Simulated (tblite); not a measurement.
**Run report: C₂H₈NSbSi, calculation of the molecule and its ions**

- system: C₂H₈NSbSi, SMILES C[SiH]([SbH2])C=N
- method: GFN2-xTB, R-SCC, ALPB solvent phenol (tblite 0.8.0)

The geometry was optimised with GFN2-xTB.

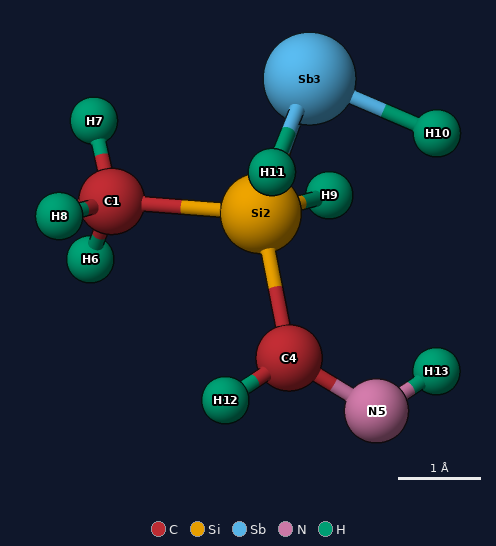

Fig. 1: The input geometry (ball-and-stick view, seen at a tilt; atoms are numbered from 1 in the order of the input). Sticks mark near contacts. Bond lengths as drawn: C–H 1.09 Å, C–N 1.26 Å, C–Si 1.90 to 1.91 Å, H–N 1.02 Å, H–Sb 1.71 Å, H–Si 1.47 Å and Sb–Si 2.57 Å.

## The input (calc.py)
```python
import json
import numpy as np
from tblite.interface import Calculator
from tblite.interface import symbols_to_numbers

symbols = list(map(str, np.loadtxt("input.xyz", skiprows=2, usecols=0, dtype=str, ndmin=1)))
numbers = np.array(symbols_to_numbers(symbols))
positions = np.loadtxt("input.xyz", skiprows=2, usecols=(1, 2, 3), ndmin=2) / 0.5291772

def run(charge, uhf):
    calculator = Calculator("GFN2-xTB", numbers, positions, charge=charge, uhf=uhf)
    calculator.add("alpb-solvation", "phenol")
    return calculator.singlepoint()

states = [[0, 0], [1, 1], [-1, 1]]  # charge, unpaired electrons
runs = [run(q, n) for q, n in states]
e = np.array([x.get('energy') for x in runs])
for (q, n), x in zip(states, e):
    print(f"charge {q:+d}, {n} unpaired: E = {x:.8f} Eh, relative {(x - e[0]) * 627.5095:.4f} kcal/mol")
ip, ea = (e[1] - e[0]) * 27.211386, (e[0] - e[2]) * 27.211386
print(f"vertical IP {ip:.4f} eV, vertical EA {ea:.4f} eV (differences of total energies, no empirical shift)")
print(f"chemical potential {-(ip + ea) / 2:.4f} eV, hardness {ip - ea:.4f} eV")
q0, qp, qm = (x.get("charges") for x in runs)
print("condensed Fukui functions   f-      f+")
for i, s in enumerate(symbols):
    print(f"{s:<2}{i + 1:<3} {qp[i] - q0[i]:24.4f} {q0[i] - qm[i]:7.4f}")
out = {k: np.asarray(runs[0].get(k)).tolist() for k in ("energy", "gradient", "charges", "dipole", "orbital-energies", "orbital-occupations")}
out.update(symbols=symbols, positions=(positions * 0.529177210903).tolist(), state_energies=e.tolist(), state_charges=[x.get("charges").tolist() for x in runs])
json.dump(out, open("results.json", "w"))
```

## File input.xyz
```
13

C     -1.538215     0.809978     1.032542
Si     0.066326     0.549738     0.042550
Sb     2.003944    -0.128516     1.587454
C     -0.227326    -0.812106    -1.260995
N      0.314369    -0.929779    -2.395538
H     -2.365108     1.075867     0.381606
H     -1.415092     1.611974     1.754358
H     -1.818610    -0.086977     1.578340
H      0.394957     1.776545    -0.706927
H      2.994432    -0.332008     0.211486
H      1.560738    -1.771076     1.429175
H     -0.887675    -1.638158    -0.996727
H      0.937760    -0.160081    -2.642825
```

Machine: 1 thread of AMD EPYC (Zen 3), 189 GiB of memory available, shared host.

Launched with:
```bash
python calc.py
```

## What the program printed
```
------------------------------------------------------------
  cycle        total energy    energy error   density error
------------------------------------------------------------
      1     -14.95862790747  -1.5120243E+01   2.6571570E-01
      2     -15.14821464303  -1.8958674E-01   1.2231373E-01
      3     -15.15814809073  -9.9334477E-03   8.9540723E-02
      4     -15.15744939117   6.9869956E-04   3.6978012E-02
      5     -15.16089573828  -3.4463471E-03   2.4147310E-02
      6     -15.16107424236  -1.7850409E-04   1.8481512E-02
      7     -15.16124286438  -1.6862202E-04   9.4747114E-03
      8     -15.16128678134  -4.3916958E-05   5.3541215E-03
      9     -15.16131095642  -2.4175079E-05   2.9768513E-03
     10     -15.16131765876  -6.7023401E-06   6.4863797E-04
     11     -15.16131798217  -3.2341189E-07   1.2753685E-04
     12     -15.16131798700  -4.8285145E-09   5.7430207E-05
     13     -15.16131798791  -9.1670138E-10   2.6432719E-05
     14     -15.16131798844  -5.2129145E-10   8.2590682E-06
------------------------------------------------------------

 total:                                   0.014 sec
------------------------------------------------------------
  cycle        total energy    energy error   density error
------------------------------------------------------------
      1     -14.46175270412  -1.4623368E+01   3.1885376E-01
      2     -14.68613099850  -2.2437829E-01   2.0241216E-01
      3     -14.77189304703  -8.5762049E-02   1.5441336E-01
      4     -14.78778985529  -1.5896808E-02   8.7931050E-02
      5     -14.77789260876   9.8972465E-03   5.1828852E-02
      6     -14.78790985027  -1.0017242E-02   3.2360232E-02
      7     -14.78948353871  -1.5736884E-03   2.1370610E-02
      8     -14.79013178970  -6.4825099E-04   1.1962423E-02
      9     -14.79044074552  -3.0895581E-04   5.2581601E-03
     10     -14.79047120927  -3.0463755E-05   3.6558502E-03
     11     -14.79047756693  -6.3576564E-06   1.7571298E-03
     12     -14.79047796250  -3.9557043E-07   8.9192401E-04
     13     -14.79047913360  -1.1711031E-06   2.4063608E-04
     14     -14.79047923086  -9.7259356E-08   1.6843259E-04
     15     -14.79047924698  -1.6122019E-08   8.5234223E-05
     16     -14.79047926689  -1.9903673E-08   1.9707043E-05
------------------------------------------------------------

 total:                                   0.015 sec
------------------------------------------------------------
  cycle        total energy    energy error   density error
------------------------------------------------------------
      1     -15.14981511011  -1.5311431E+01   2.6282923E-01
      2     -15.31969134464  -1.6987623E-01   1.5093978E-01
      3     -15.35242765846  -3.2736314E-02   1.0440380E-01
      4     -15.37966501705  -2.7237359E-02   6.8913456E-02
      5     -15.38831644398  -8.6514269E-03   4.3598619E-02
      6     -15.38906009630  -7.4365231E-04   3.8769972E-02
      7     -15.38943376550  -3.7366920E-04   1.9914782E-02
      8     -15.38969979061  -2.6602511E-04   1.0942802E-02
      9     -15.38970574242  -5.9518191E-06   6.0110916E-03
     10     -15.38969912702   6.6154052E-06   3.7310388E-03
     11     -15.38971202749  -1.2900465E-05   1.4235734E-03
     12     -15.38971274710  -7.1961371E-07   7.1622333E-04
     13     -15.38971349579  -7.4868774E-07   4.1946766E-04
     14     -15.38971382309  -3.2730329E-07   1.4024361E-04
     15     -15.38971384731  -2.4216583E-08   5.9766568E-05
     16     -15.38971385044  -3.1386573E-09   3.5989267E-05
     17     -15.38971385200  -1.5589521E-09   1.0382138E-05
------------------------------------------------------------

 total:                                   0.015 sec
charge +0, 0 unpaired: E = -15.16131799 Eh, relative 0.0000 kcal/mol
charge +1, 1 unpaired: E = -14.79047927 Eh, relative 232.7048 kcal/mol
charge -1, 1 unpaired: E = -15.38971385 Eh, relative -143.3206 kcal/mol
vertical IP 10.0910 eV, vertical EA 6.2150 eV (differences of total energies, no empirical shift)
chemical potential -8.1530 eV, hardness 3.8761 eV
condensed Fukui functions   f-      f+
C 1                    -0.0252 -0.0279
Si2                     0.0866  0.0853
Sb3                     0.1922  0.1530
C 4                     0.0088  0.0574
N 5                     0.1336  0.1718
H 6                     0.0642  0.0559
H 7                     0.0650  0.0521
H 8                     0.0689  0.0612
H 9                     0.0904  0.0963
H 10                    0.0779  0.0478
H 11                    0.0762  0.0409
H 12                    0.0928  0.1129
H 13                    0.0687  0.0933
```

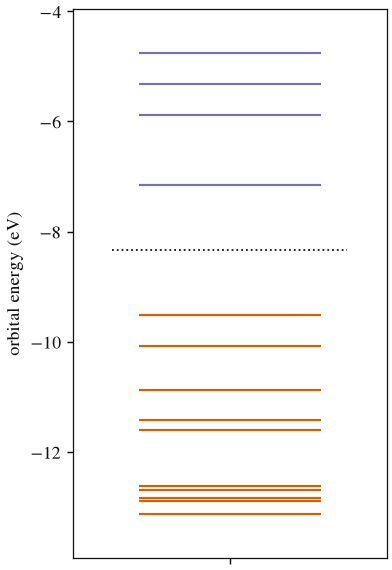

Fig. 2: Orbital energies near the frontier; the dotted line parts filled from empty levels, and levels within 0.02 eV of each other stand side by side. Highest filled −9.51 eV, lowest empty −7.16 eV, 2.35 eV apart.

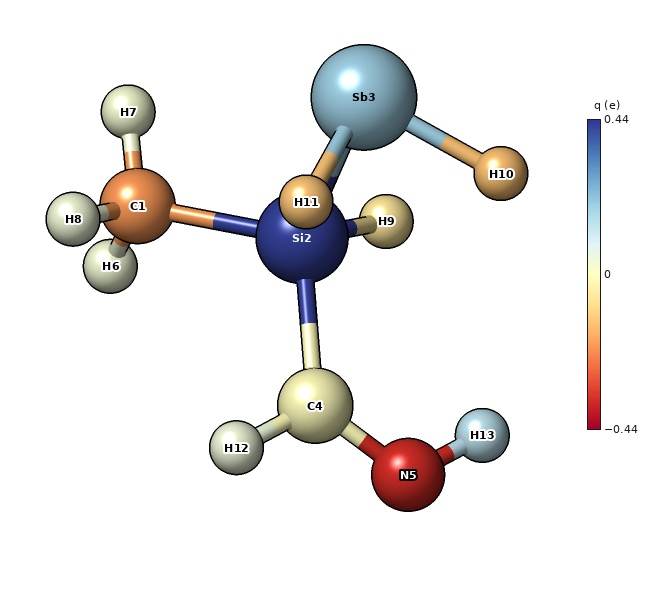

Fig. 3: Mulliken charges, as the colour of each atom (ball-and-stick view, seen at a tilt; atoms are numbered from 1 in the order of the input). By element: C −0.21 to −0.01, Si +0.42, Sb +0.19, N −0.36 and H −0.14 to +0.15 e.

## Summary

- outcome: converged
- total energy: −15.161318 hartree
- basis functions: 38
- largest force: 0.004 eV/Å
- HOMO: −9.51 eV
- LUMO: −7.16 eV
- dipole moment: 4.35 D
- peak memory: 0.11 GiB

Time and hardware: the tblite run behind this (13 atoms in its input) took 0.46 s (wall time) on one thread of AMD EPYC (Zen 3). The machine was shared, so the time is rough.
